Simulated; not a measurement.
**Ruthenium, beta-Sn type under revPBE: from relaxation to bulk modulus**

Aim: take ruthenium in the beta-Sn type structure, relax it, solve it on a dense k-mesh, then scale the cell to 7 volumes from 88 to 112 % of the relaxed one and try a fit of the equation of state. Spin polarisation is left out. The k-meshes are 14×14×10 for the relaxation; 27×27×19 for the dense run; 19×19×13 for the volumes.

Computed with an electronic-structure code (DFT revPBE, plane waves (420 eV) with PAW, scalar-relativistic; PAW files made under PBE, frozen cores solved again for the functional, unless a step says otherwise).

## Step 1: The structure to begin with

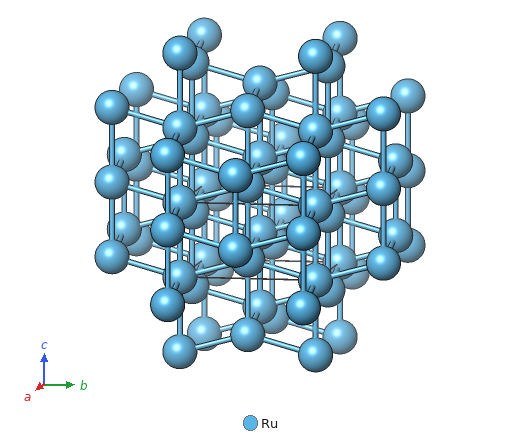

Start, viewed slightly off an axis; ruthenium blue. 1×1×2 conventional cells are drawn; the run uses a primitive one. Any atoms on the faces are drawn again on the opposite ones, and bonded neighbours outside are added.

As a file:

```
Ru
1.0
    -2.35335    2.35335    1.28493
     2.35335   -2.35335    1.28493
     2.35335    2.35335   -1.28493
Ru
2
Direct
  0.00000 0.00000 0.00000
  0.75000 0.25000 0.50000
```

## Step 2: Relaxation of the cell

File input.yaml:

```yaml
crystal:
  lattice:
    - [-2.3533498774, 2.3533498774, 1.2849290331]
    - [2.3533498774, -2.3533498774, 1.2849290331]
    - [2.3533498774, 2.3533498774, -1.2849290331]
  atoms:
    - { symbol: Ru, position: [0.0, 0.0, 0.0] }
    - { symbol: Ru, position: [0.75, 0.25, 0.5] }
hamiltonian:
  xc: revpbe
  pseudopotentials:
    kind: paw
    paw:
      Ru: "pseudopotentials/Ru.paw"
basis:
  ecutwfc: 420
  fft_grid_basis: typed
kpoints:
  mp_grid: { grid: [14, 14, 10], shift: [0, 0, 0] }
magnetization:
  spin_polarized: false
scf:
  occupations: { method: fermi_dirac, width: 0.1 }
relax:
  max_steps: 60
  f_tol: 0.01
  cell: {}
```

Log:

```text
Warning: crystal.symmetry: narrowed to the stabiliser of the k-point mesh — unitary ops 16 → 4; excluded 12 operations that carry a point of the 14×14×10 mesh (shift [0, 0, 0]) off the mesh (the run samples exactly the mesh kpoints.mp_grid names, as under crystal.symmetry.detect: false, and its converged state has the mesh's symmetry, not the crystal's; ε∞, the Born charges and the force constants of a linear response (`dielectric:` by the response, `phonons.method: dfpt`) are averaged over those of the crystal's operations that the state keeps within a tolerance, where `mesh_tensors`, `unaveraged_element` or `gamma_mean_max_change_ev_ang2` stands beside them; a row that `dielectric.field_direction` solves alone is averaged likewise, with nothing beside; a Γ-centred mesh of equal divisions is mapped onto itself by every operation and keeps the whole group, as does a half-shifted one under kpoints.further_shifts: images)
Warning: RAYON_NUM_THREADS=2 ignored (pool sized by the plan → 2); use --threads N
Engine: dft, x86_64-unknown-linux-gnu
Pseudopotentials: kind: paw
Pseudopotential: Ru, paw, valence charge 16, recommended cutoff 420 eV (normal), <dir>
Functional definition: revPBE
  parameter kappa = 1.245
  parameter beta = 0.06672455060314922
  exchange = pbe_x(kappa = kappa, mu = beta*pi^2/3)
  correlation = pbe_c(beta = beta)
Crystal: 2 atoms, lattice volume = 28.465 Å³
Basis set: ecut = 420 eV, 541 PW (Γ), exchange–correlation on 48×48×48 points (8 copies of the dense FFT grid, shifted against one another)
Bands: 20, of which v1, the nominal top of the filled ones, is band 16 counted from 1 (15 counted from 0)
Symmetry: 4 space group operations
k-points: 534 of 1960
Non-local potential: Ru, projectors of the file, l = 0: 3, l = 1: 2, l = 2: 2, l = 3: 1
PAW form: soft (Blöchl's): semilocal exchange-correlation on the pseudo side does not see the compensation charge
PAW frozen core: Ru, regenerated for the run's functional, and the local potential with it (the file was generated under x = pbe(κ = 0.804, μ = 0.2195149727645171), c = pbe(β = 0.06672455060314922))
PAW one-centre angular grid: Ru, 590 points (default); XC on 64 Gauss nodes
Initial density: superposition of atomic densities (neutral atoms: chi_scale 0, normalization atom), corrected by the library's trained network
Initial wavefunctions: pseudopotential atomic-orbital guess
Functional: x = revpbe(κ = 1.245, μ = 0.2195149727645171), c = pbe(β = 0.06672455060314922)
SCF iter   1: F=—  HF=-11765.793101 eV  |F-HF|=—  |Δ(HF+E_count)|=         —  Δρ=6.97e-3  dr2=5.94e-3  ethr=1.77e-3  ⟨swp⟩=5.1  Hψ=97926  notcnv=0  defer=59
automatic band count: the SCF goes on with 24 bands, as 20 were too few: the levels above may hold too much charge
preconditioner: auto → none  [metal: Δε(μ)=0.002 eV  Ē_g=11.066 eV  σ=0.100 eV  W_gap=0.01  n_scr=8 (ndim 8)  ℏωp=27.8 eV  f_vac=0.000  D(μ)=3.52/eV (n_scr^D=52)  sad-step TF]
SCF iter   2: F=—  HF=-11765.791985 eV  |F-HF|=—  |Δ(HF+E_count)|=   1.12e-3  Δρ=4.05e-3  dr2=2.07e-3  ethr=1.86e-5  ⟨swp⟩=2.1  Hψ=22066  notcnv=0  defer=83
SCF iter   3: F=—  HF=-11765.791873 eV  |F-HF|=—  |Δ(HF+E_count)|=   1.11e-4  Δρ=3.48e-4  dr2=2.06e-5  ethr=6.48e-6  ⟨swp⟩=2.5  Hψ=16664  notcnv=0  defer=83
SCF iter   4: F=—  HF=-11765.791901 eV  |F-HF|=—  |Δ(HF+E_count)|=   2.74e-5  Δρ=1.01e-4  dr2=1.40e-6  ethr=6.45e-8  ⟨swp⟩=2.0  Hψ=20889  notcnv=0  defer=83
iter 5 did not close the SCF: its close was put off for the readings that it lacked (scf_convergence_deferred on its scf_iter line)
SCF iter   5: F=-11765.791900 eV  HF=-11765.791900 eV  |F-HF|=1.36e-8  |Δ(HF+E_count)|=   4.58e-7  Δρ=1.76e-5  dr2=3.04e-8  ethr=4.38e-9  ⟨swp⟩=2.7  Hψ=20671  notcnv=0  defer=83
SCF iter   6: F=-11765.791900 eV  HF=-11765.791900 eV  |F-HF|=2.49e-9  |Δ(HF+E_count)|=   5.12e-9  Δρ=5.13e-6  dr2=3.63e-9  ethr=9.51e-11  ⟨swp⟩=2.0  Hψ=43338  notcnv=0
SCF 1 converged in 6 iterations: F = -11765.791900 eV  dr2 = 3.63e-9
relax step   1: F+E_penalty+E_count = -11765.79190037 eV  Δ(F+E_penalty+E_count) = +0.000e0 eV  max|allowed force component| = 4.137e-3 eV/Å  Δτ_max = 0.0000 Å  P = +25.287 GPa  Ω = 28.465 Å³  (6 SCF iters, dr2 threshold 1.00e-7 eV, accepted)
Crystal: 2 atoms, lattice volume = 31.712 Å³
Basis set: ecut = 420 eV, 617 PW (Γ), exchange–correlation on 48×48×48 points (8 copies of the dense FFT grid, shifted against one another)
Bands: 24, of which v1, the nominal top of the filled ones, is band 16 counted from 1 (15 counted from 0)
Initial density: handed on by an earlier stage of this run
Initial wavefunctions: those handed on with the density
iter 1 solved again at ethr=3.01e-5 eV; its pass at ethr=3.10e-3 eV (dr2=9.63e-3 eV) is discarded
SCF iter   1: F=—  HF=-11765.993158 eV  |F-HF|=—  |Δ(HF+E_count)|=         —  Δρ=7.32e-3  dr2=9.51e-3  ethr=3.01e-5  ⟨swp⟩=2.7  Hψ=74795  notcnv=0
preconditioner: auto → Kerker (q_TF=auto, 2.732 Å⁻¹)  [metal: Δε(μ)=0.002 eV  Ē_g=10.091 eV  σ=0.100 eV  W_gap=0.00  n_scr=16 (ndim 8)  ℏωp=26.4 eV  f_vac=0.000  D(μ)=3.83/eV (n_scr^D=54)]
SCF iter   2: F=—  HF=-11765.992626 eV  |F-HF|=—  |Δ(HF+E_count)|=   5.33e-4  Δρ=4.02e-3  dr2=3.00e-3  ethr=2.97e-5  ⟨swp⟩=1.0  Hψ=12816  notcnv=0
SCF iter   3: F=—  HF=-11765.992557 eV  |F-HF|=—  |Δ(HF+E_count)|=   6.89e-5  Δρ=5.82e-4  dr2=9.82e-5  ethr=9.36e-6  ⟨swp⟩=1.5  Hψ=15061  notcnv=0
SCF iter   4: F=—  HF=-11765.992624 eV  |F-HF|=—  |Δ(HF+E_count)|=   6.77e-5  Δρ=1.51e-4  dr2=4.95e-6  ethr=3.07e-7  ⟨swp⟩=1.8  Hψ=15259  notcnv=0
iter 5 did not close the SCF: its close was put off for the readings that it lacked (scf_convergence_deferred on its scf_iter line)
SCF iter   5: F=-11765.992625 eV  HF=-11765.992625 eV  |F-HF|=3.21e-8  |Δ(HF+E_count)|=   7.96e-7  Δρ=2.99e-5  dr2=1.36e-7  ethr=1.55e-8  ⟨swp⟩=2.3  Hψ=19872  notcnv=0
SCF iter   6: F=-11765.992625 eV  HF=-11765.992625 eV  |F-HF|=2.16e-9  |Δ(HF+E_count)|=   4.50e-8  Δρ=5.76e-6  dr2=7.51e-9  ethr=4.24e-10  ⟨swp⟩=2.1  Hψ=44608  notcnv=0
SCF 2 converged in 6 iterations: F = -11765.992625 eV  dr2 = 7.51e-9
relax step   2: F+E_penalty+E_count = -11765.99262523 eV  Δ(F+E_penalty+E_count) = -2.007e-1 eV  max|allowed force component| = 3.638e-3 eV/Å  Δτ_max = 0.0002 Å  P = -3.852 GPa  Ω = 31.712 Å³  energy of the carried Pulay correction = -2.028e-3 eV  (6 SCF iters, dr2 threshold 2.00e-7 eV, accepted)
Crystal: 2 atoms, lattice volume = 31.323 Å³
Basis set: ecut = 420 eV, 613 PW (Γ), exchange–correlation on 48×48×48 points (8 copies of the dense FFT grid, shifted against one another)
iter 1 solved again at ethr=1.44e-6 eV; its pass at ethr=3.10e-3 eV (dr2=4.62e-4 eV) is discarded
SCF iter   1: F=—  HF=-11766.007097 eV  |F-HF|=—  |Δ(HF+E_count)|=         —  Δρ=2.24e-3  dr2=3.79e-4  ethr=1.44e-6  ⟨swp⟩=2.0  Hψ=73290  notcnv=0
preconditioner: auto → Kerker (q_TF=auto, 2.738 Å⁻¹)  [metal: Δε(μ)=0.001 eV  Ē_g=10.210 eV  σ=0.100 eV  W_gap=0.00  n_scr=16 (ndim 8)  ℏωp=26.5 eV  f_vac=0.000  D(μ)=3.68/eV (n_scr^D=52)]
SCF iter   2: F=—  HF=-11766.007080 eV  |F-HF|=—  |Δ(HF+E_count)|=   1.63e-5  Δρ=1.18e-3  dr2=1.22e-4  ethr=1.18e-6  ⟨swp⟩=1.0  Hψ=12816  notcnv=0
SCF iter   3: F=—  HF=-11766.007150 eV  |F-HF|=—  |Δ(HF+E_count)|=   6.94e-5  Δρ=1.27e-4  dr2=3.66e-6  ethr=3.80e-7  ⟨swp⟩=1.0  Hψ=12816  notcnv=0
iter 4 did not close the SCF: its close was put off for the readings that it lacked (scf_convergence_deferred on its scf_iter line)
SCF iter   4: F=-11766.007150 eV  HF=-11766.007150 eV  |F-HF|=2.25e-9  |Δ(HF+E_count)|=   2.27e-8  Δρ=2.81e-5  dr2=1.48e-7  ethr=1.14e-8  ⟨swp⟩=1.0  Hψ=12911  notcnv=0
iter 5 did not close the SCF: its close was put off for the readings that it lacked (scf_convergence_deferred on its scf_iter line)
SCF iter   5: F=-11766.007150 eV  HF=-11766.007150 eV  |F-HF|=1.71e-10  |Δ(HF+E_count)|=   1.11e-8  Δρ=6.42e-6  dr2=5.96e-9  ethr=4.62e-10  ⟨swp⟩=2.1  Hψ=18880  notcnv=0
SCF iter   6: F=-11766.007150 eV  HF=-11766.007150 eV  |F-HF|=4.00e-11  |Δ(HF+E_count)|=  4.46e-10  Δρ=1.35e-6  dr2=2.50e-10  ethr=1.86e-11  ⟨swp⟩=1.4  Hψ=36541  notcnv=0
SCF 3 converged in 6 iterations: F = -11766.007150 eV  dr2 = 2.50e-10
relax step   3: F+E_penalty+E_count = -11766.00714966 eV  Δ(F+E_penalty+E_count) = -1.452e-2 eV  max|allowed force component| = 4.434e-3 eV/Å  Δτ_max = 0.0001 Å  P = -0.985 GPa  Ω = 31.323 Å³  energy of the carried Pulay correction = -1.775e-3 eV  (6 SCF iters, dr2 threshold 2.00e-7 eV, accepted)
[... from here on, the SCF cycles and remarks between the steps are left out ...]
relax step   4: F+E_penalty+E_count = -11766.01879506 eV  Δ(F+E_penalty+E_count) = -1.165e-2 eV  max|allowed force component| = 5.914e-3 eV/Å  Δτ_max = 0.0006 Å  P = +1.837 GPa  Ω = 31.029 Å³  energy of the carried Pulay correction = -1.552e-3 eV  (6 SCF iters, dr2 threshold 2.00e-7 eV, accepted)
relax step   5: F+E_penalty+E_count = -11766.02999815 eV  Δ(F+E_penalty+E_count) = -1.120e-2 eV  max|allowed force component| = 4.526e-2 eV/Å  Δτ_max = 0.0175 Å  P = -0.865 GPa  Ω = 31.440 Å³  energy of the carried Pulay correction = -1.768e-3 eV  (6 SCF iters, dr2 threshold 2.00e-7 eV, accepted)
relax step   6: F+E_penalty+E_count = -11766.09081466 eV  Δ(F+E_penalty+E_count) = -6.082e-2 eV  max|allowed force component| = 1.831e-1 eV/Å  Δτ_max = 0.0254 Å  P = -0.844 GPa  Ω = 31.218 Å³  energy of the carried Pulay correction = -1.644e-3 eV  (6 SCF iters, dr2 threshold 2.00e-7 eV, accepted)
relax step   7: F+E_penalty+E_count = -11766.22024221 eV  Δ(F+E_penalty+E_count) = -1.294e-1 eV  max|allowed force component| = 3.390e-1 eV/Å  Δτ_max = 0.0167 Å  P = -1.178 GPa  Ω = 30.944 Å³  energy of the carried Pulay correction = -1.481e-3 eV  (6 SCF iters, dr2 threshold 2.00e-7 eV, accepted)
relax step   8: F+E_penalty+E_count = -11766.43947991 eV  Δ(F+E_penalty+E_count) = -2.192e-1 eV  max|allowed force component| = 4.361e-1 eV/Å  Δτ_max = 0.0125 Å  P = -1.602 GPa  Ω = 30.554 Å³  energy of the carried Pulay correction = -1.246e-3 eV  (6 SCF iters, dr2 threshold 2.00e-7 eV, accepted)
relax step   9: F+E_penalty+E_count = -11766.72600931 eV  Δ(F+E_penalty+E_count) = -2.865e-1 eV  max|allowed force component| = 4.347e-1 eV/Å  Δτ_max = 0.0109 Å  P = -1.795 GPa  Ω = 30.061 Å³  energy of the carried Pulay correction = -9.528e-4 eV  (6 SCF iters, dr2 threshold 2.00e-7 eV, accepted)
relax step  10: F+E_penalty+E_count = -11766.95072145 eV  Δ(F+E_penalty+E_count) = -2.247e-1 eV  max|allowed force component| = 2.356e-1 eV/Å  Δτ_max = 0.0211 Å  P = +2.637 GPa  Ω = 29.251 Å³  energy of the carried Pulay correction = -4.667e-4 eV  (6 SCF iters, dr2 threshold 2.00e-7 eV, accepted)
relax step  11: F+E_penalty+E_count = -11767.03405380 eV  Δ(F+E_penalty+E_count) = -8.333e-2 eV  max|allowed force component| = 1.877e-1 eV/Å  Δτ_max = 0.0229 Å  P = +3.487 GPa  Ω = 28.973 Å³  energy of the carried Pulay correction = -3.597e-4 eV  (6 SCF iters, dr2 threshold 2.00e-7 eV, accepted)
relax step  12: F+E_penalty+E_count = -11767.03042549 eV  Δ(F+E_penalty+E_count) = +3.628e-3 eV  max|allowed force component| = 6.069e-2 eV/Å  Δτ_max = 0.0113 Å  P = -0.410 GPa  Ω = 29.182 Å³  energy of the carried Pulay correction = -5.048e-4 eV  (6 SCF iters, dr2 threshold 2.00e-7 eV, rejected (line search))
relax step  13: F+E_penalty+E_count = -11767.04133779 eV  Δ(F+E_penalty+E_count) = -7.284e-3 eV  max|allowed force component| = 2.111e-2 eV/Å  Δτ_max = 0.0047 Å  P = +0.768 GPa  Ω = 29.191 Å³  energy of the carried Pulay correction = -4.942e-4 eV  (7 SCF iters, accepted)
relax step  14: F+E_penalty+E_count = -11767.03796373 eV  Δ(F+E_penalty+E_count) = +3.374e-3 eV  max|allowed force component| = 5.240e-2 eV/Å  Δτ_max = 0.0012 Å  P = +0.369 GPa  Ω = 29.299 Å³  energy of the carried Pulay correction = -5.290e-4 eV  (6 SCF iters, dr2 threshold 2.00e-7 eV, rejected (line search))
relax step  15: F+E_penalty+E_count = -11767.04351356 eV  Δ(F+E_penalty+E_count) = -2.176e-3 eV  max|allowed force component| = 1.489e-3 eV/Å  Δτ_max = 0.0012 Å  P = +0.062 GPa  Ω = 29.287 Å³  energy of the carried Pulay correction = -5.423e-4 eV  (7 SCF iters, accepted)
relax step  16: F+E_penalty+E_count = -11767.04352461 eV  Δ(F+E_penalty+E_count) = -1.105e-5 eV  max|allowed force component| = 1.212e-4 eV/Å  Δτ_max = 0.0001 Å  P = -0.009 GPa  Ω = 29.298 Å³  energy of the carried Pulay correction = -5.493e-4 eV  (6 SCF iters, dr2 threshold 1.56e-7 eV, accepted)
relax step  17: F+E_penalty+E_count = -11767.13365057 eV  Δ(F+E_penalty+E_count) = -9.013e-2 eV  max|allowed force component| = 1.129e-2 eV/Å  Δτ_max = 0.0000 Å  P = +5.037 GPa  Ω = 29.298 Å³  stress off target by 7.68e0 GPa  SCF on the basis re-selected at this cell (its energy is not comparable with the rows above)  (8 SCF iters)
relax step  18: F+E_penalty+E_count = -11767.15239240 eV  Δ(F+E_penalty+E_count) = -1.874e-2 eV  max|allowed force component| = 2.901e-2 eV/Å  Δτ_max = 0.0046 Å  P = +1.689 GPa  Ω = 29.699 Å³  energy of the carried Pulay correction = -2.429e-4 eV  (6 SCF iters, dr2 threshold 2.00e-7 eV, accepted)
relax step  19: F+E_penalty+E_count = -11767.15400850 eV  Δ(F+E_penalty+E_count) = -1.616e-3 eV  max|allowed force component| = 2.172e-4 eV/Å  Δτ_max = 0.0004 Å  P = -0.423 GPa  Ω = 29.942 Å³  energy of the carried Pulay correction = -4.038e-4 eV  (6 SCF iters, dr2 threshold 2.00e-7 eV, accepted)
relax step  20: F+E_penalty+E_count = -11767.15415004 eV  Δ(F+E_penalty+E_count) = -1.415e-4 eV  max|allowed force component| = 2.035e-3 eV/Å  Δτ_max = 0.0003 Å  P = +0.014 GPa  Ω = 29.890 Å³  energy of the carried Pulay correction = -3.688e-4 eV  (6 SCF iters, dr2 threshold 2.00e-7 eV, accepted)
relax step  21: F+E_penalty+E_count = -11767.15415088 eV  Δ(F+E_penalty+E_count) = -8.385e-7 eV  max|allowed force component| = 1.272e-4 eV/Å  Δτ_max = 0.0001 Å  P = +0.001 GPa  Ω = 29.891 Å³  energy of the carried Pulay correction = -3.693e-4 eV  (6 SCF iters, dr2 threshold 6.86e-9 eV, accepted)
iter 1 solved again at ethr=1.41e-8 eV; its pass at ethr=3.10e-3 eV (dr2=4.50e-6 eV) is discarded
SCF iter   1: F=—  HF=-11767.154421 eV  |F-HF|=—  |Δ(HF+E_count)|=         —  Δρ=1.19e-4  dr2=4.55e-7  ethr=1.41e-8  ⟨swp⟩=3.0  Hψ=89406  notcnv=0
SCF iter   2: F=—  HF=-11767.154424 eV  |F-HF|=—  |Δ(HF+E_count)|=   2.73e-6  Δρ=5.38e-5  dr2=7.09e-8  ethr=1.42e-9  ⟨swp⟩=2.0  Hψ=21294  notcnv=0
SCF iter   3: F=—  HF=-11767.154426 eV  |F-HF|=—  |Δ(HF+E_count)|=   1.31e-6  Δρ=1.01e-5  dr2=2.72e-9  ethr=2.21e-10  ⟨swp⟩=2.0  Hψ=18971  notcnv=0
SCF iter   4: F=—  HF=-11767.154426 eV  |F-HF|=—  |Δ(HF+E_count)|=   5.27e-8  Δρ=1.45e-6  dr2=7.33e-10  ethr=8.49e-12  ⟨swp⟩=2.1  Hψ=17855  notcnv=0
SCF iter   5: F=—  HF=-11767.154426 eV  |F-HF|=—  |Δ(HF+E_count)|=  1.82e-10  Δρ=6.34e-7  dr2=4.56e-11  ethr=2.29e-12  ⟨swp⟩=2.0  Hψ=16992  notcnv=0
SCF iter   6: F=-11767.154426 eV  HF=-11767.154426 eV  |F-HF|=1.09e-11  |Δ(HF+E_count)|=  1.06e-10  Δρ=1.33e-7  dr2=1.87e-12  ethr=1.00e-12  ⟨swp⟩=5.0  Hψ=45783  notcnv=0
SCF 22 converged in 6 iterations: F = -11767.154426 eV  dr2 = 1.87e-12
relax step  22: F+E_penalty+E_count = -11767.15442558 eV  Δ(F+E_penalty+E_count) = -2.747e-4 eV  max|allowed force component| = 5.396e-5 eV/Å  Δτ_max = 0.0000 Å  P = -0.033 GPa  Ω = 29.891 Å³  stress off target by 4.63e-2 GPa  SCF on the basis re-selected at this cell (its energy is not comparable with the rows above)  (6 SCF iters)
basis re-selected at this cell: Δ(F+E_penalty+E_count) = -2.747e-4 eV, ΔP = -0.034 GPa vs the last step (what re-selecting the basis moved, of the pressure what is left beyond the Pulay correction that the steps carried, after the strain that the cell walked since its last selection, with what the two solves' SCF thresholds leave and, on support functions, any second-order correction that the steps lacked; it is no measure of the basis error at this ecutwfc). This SCF's stress stands 4.63e-2 GPa from its target on what of the cell is left free (relax.cell.stress_tol is 5.00e-2 GPa) and its largest allowed force component is 5.40e-5 eV/Å (relax.f_tol is 1.00e-2 eV/Å): within both
SCF converged after 6 iterations
Free energy (F): -11767.154426 eV
Harris-Foulkes:  -11767.154426 eV  (|F-HF|=1.09e-11)
Internal energy: -11767.098810 eV  (E = F + TS)
E sigma→0 (E₀):  -11767.126618 eV
Entropy (-TS):   -0.055616 eV (-27.808 meV/atom)
Fermi energy:    20.965248 eV
--- Per-component energies (eV) ---
  E_band       = -182.439316
  E_kinetic    = 1027.300956
  E_local      = -2864.366066  (includes V_loc(G=0)·N_el)
  E_nonlocal   = 685.602057
  E_hartree    = 944.435109
  E_xc         = -380.325728
  E_vxc        = -476.967312  (∫ρ·V_xc dr)
  E_paw        = -6931.946562  (= ΣΔE_a)
  E_vpaw       = -442.878881  (= ΣTr[D̂ρ^β])
  E_aug_tail   = -0.000336  (compensation charges beyond the density's cutoff)
  E_ewald      = -4247.654065
  E_core_change = -0.144175  (= ΣΔE_core)
  E_smearing   = -0.055616  (= −TS)
  E_closure    = 0.000000  (closes the sum)
  Σ components = -11767.154426   (vs F -11767.154426, Δ=0.00e0)
--- Forces (eV/Å), atoms counted from 1 ---
  atom   1  Ru    -0.00005396     0.00005396     0.00000000
  atom   2  Ru     0.00005396    -0.00005396    -0.00000000
  max |Σ_I F_I| component: 0.00e0 eV/Å
--- Stress (GPa, compression-positive) ---
       -0.038640       0.007666       0.004228
        0.007666      -0.038640       0.004228
        0.004228       0.004228      -0.021874
  P = ⅓ Tr σ = -0.0331 GPa (-0.331 kbar)
--- Relaxed structure (20 steps of the walk, 18 accepted, 2 SCFs on fresh bases) ---
  F+E_penalty+E_count = -11767.15442558 eV   max|allowed force component| = 5.396e-5 eV/Å   (the final SCF, on the basis selected at the relaxed cell)
  cell:  # Å, volume = 29.8913 Å³
    - [-3.047235494204222, 2.6330150784200557, 1.3384134386555273]
    - [2.6330150784200557, -3.047235494204222, 1.3384134386555273]
    - [2.290388117648261, 2.290388117648261, -2.097058888786298]
  atoms:
    - { symbol: Ru, position: [-0.01938964921971724, 0.01938964921971724, 0.0] }
    - { symbol: Ru, position: [0.7693896492197175, 0.23061035078028277, 0.5000000000000001] }
```

Run time: 1.7 min. Hardware: 2 threads of Intel Xeon 6975P-C (Granite Rapids), shared host; peak memory 0.66 GiB.

The walk, from the log:

| step | energy change (meV/atom) | largest force (eV/Å) | pressure (GPa) | volume (Å³/atom) | accepted |
| --- | --- | --- | --- | --- | --- |
| 1 | 0.00 | 0.0041 | 25.29 | 14.233 | yes |
| 2 | -100.36 | 0.0036 | -3.85 | 15.856 | yes |
| 3 | -107.62 | 0.0044 | -0.98 | 15.661 | yes |
| 4 | -113.45 | 0.0059 | 1.84 | 15.515 | yes |
| 5 | -119.05 | 0.0453 | -0.87 | 15.720 | yes |
| 6 | -149.46 | 0.1831 | -0.84 | 15.609 | yes |
| 7 | -214.17 | 0.3390 | -1.18 | 15.472 | yes |
| 8 | -323.79 | 0.4361 | -1.60 | 15.277 | yes |
| 9 | -467.05 | 0.4347 | -1.79 | 15.030 | yes |
| 10 | -579.41 | 0.2356 | 2.64 | 14.626 | yes |
| 11 | -621.08 | 0.1877 | 3.49 | 14.487 | yes |
| 12 | -619.26 | 0.0607 | -0.41 | 14.591 | no |
| 13 | -624.72 | 0.0211 | 0.77 | 14.596 | yes |
| 14 | -623.03 | 0.0524 | 0.37 | 14.649 | no |
| 15 | -625.81 | 0.0015 | 0.06 | 14.644 | yes |
| 16 | -625.81 | 0.0001 | -0.01 | 14.649 | yes |
| 17 | -670.88 | 0.0113 | 5.04 | 14.649 | yes |
| 18 | -680.25 | 0.0290 | 1.69 | 14.850 | yes |
| 19 | -681.05 | 0.0002 | -0.42 | 14.971 | yes |
| 20 | -681.12 | 0.0020 | 0.01 | 14.945 | yes |
| 21 | -681.13 | 0.0001 | 0.00 | 14.946 | yes |
| 22 | -681.26 | 0.0001 | -0.03 | 14.946 | yes |

Steps that repeat a cell are solved on a basis chosen anew, so their changes of energy are no gain of the relaxation.

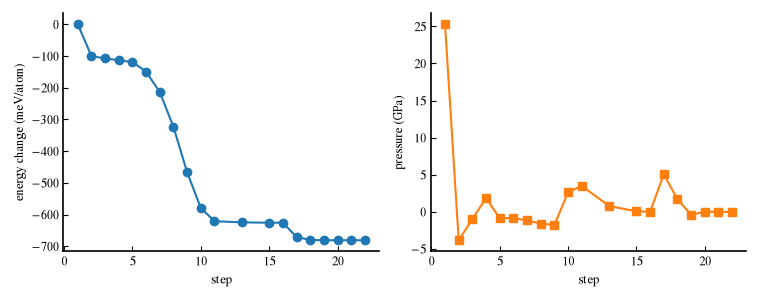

Energy and pressure over the accepted steps.

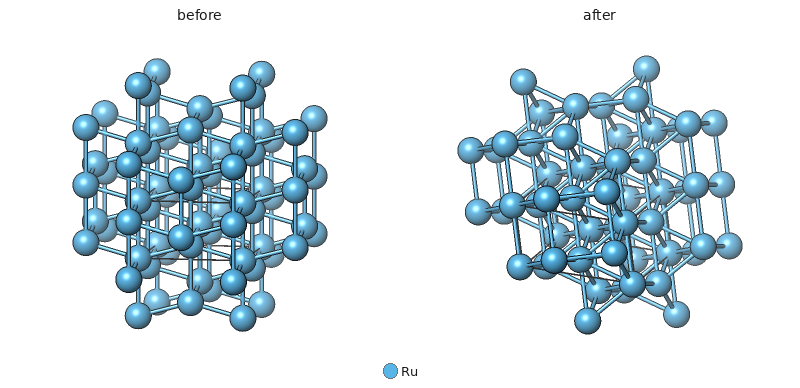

The structure before (left) and after (right), drawn at the same scale. The cells drawn are those of the first picture.

Changes in the cell that was computed:

|  | before | after | change |
| --- | --- | --- | --- |
| a (Å) | 3.568 | 4.244 | +19.0 % |
| b (Å) | 3.568 | 4.244 | +19.0 % |
| c (Å) | 3.568 | 3.859 | +8.2 % |
| α (°) | 97.45 | 103.26 | +6.0 % |
| β (°) | 97.45 | 103.26 | +6.0 % |
| γ (°) | 137.78 | 142.33 | +3.3 % |
| volume (Å³/atom) | 14.233 | 14.946 | +5.0 % |
| shortest distance (Å) | 2.439 | 2.569 | +5.3 % |
| space group (spins left aside) | I4_1/amd | Cmcm | changed |

(Part 1 of 2 ends here.)
